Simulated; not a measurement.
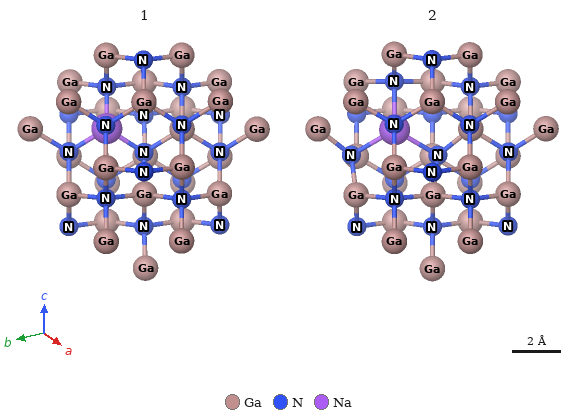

Two geometries of a defect cell of composition Ga₄₇N₄₈Na (cell charge +1), drawn at one scale. One is the start of a relaxation, the other its converged end. A ball-and-stick model of the atoms within 5.0 Å of the atom that moves most (axes of the cell of the calculation (origin shifted)), seen from a free direction.

Computed with DFT, PBEsol, PAW, plane waves. (plane-wave cutoff 420 eV; k-point mesh 1 × 1 × 1; mesh shifted by (0.25, 0.25, 0.25); collinear spin; atoms relaxed in a fixed cell; force threshold 0.03 eV/Å; at most 80 steps)

Q: Which geometry has the lower energy?

A: Structure 2 is the relaxed one. After 4 geometry steps the energy has fallen by 2.592 eV per cell of the calculation. The largest force component goes from 3.6 to 0.0049 eV/Å. The atom that moves furthest is an N atom (0.29 Å roughly along [3 −2 −1]). Largest moves by element: N 0.29 Å, Ga 0.07 Å, Na 0.07 Å. The lattice vectors keep their values. Near-neighbour distances that change, for instance: N–Na 1.932 → 2.236 Å, N–Na 1.928 → 2.214 Å, N–Na 1.976 → 2.212 Å, Ga–N 1.874 → 1.960 Å. Among the angles between lasting bonds that change: Ga–N–Na 111.9° → 101.3°, Ga–N–Ga 106.8° → 116.7°, N–Ga–N 110.3° → 100.8°. The program noted that the starting moments weren't kept.

Limits of the set-up: the cell is charged, on a uniform background, and energies carry no finite-size correction.

The PBEsol relaxation behind this (96 atoms in its input) took 11 s on one NVIDIA GB200 GPU, with 8 threads of Arm Neoverse V2. Launch command: `dft run in.yaml --threads 8 --pin off --max-ram 118750MiB --runs-dir r --events-out ev --progress --plain --backend cuda --devices 0, --max-vram 170GiB`. The host was shared, and the program was a development build.
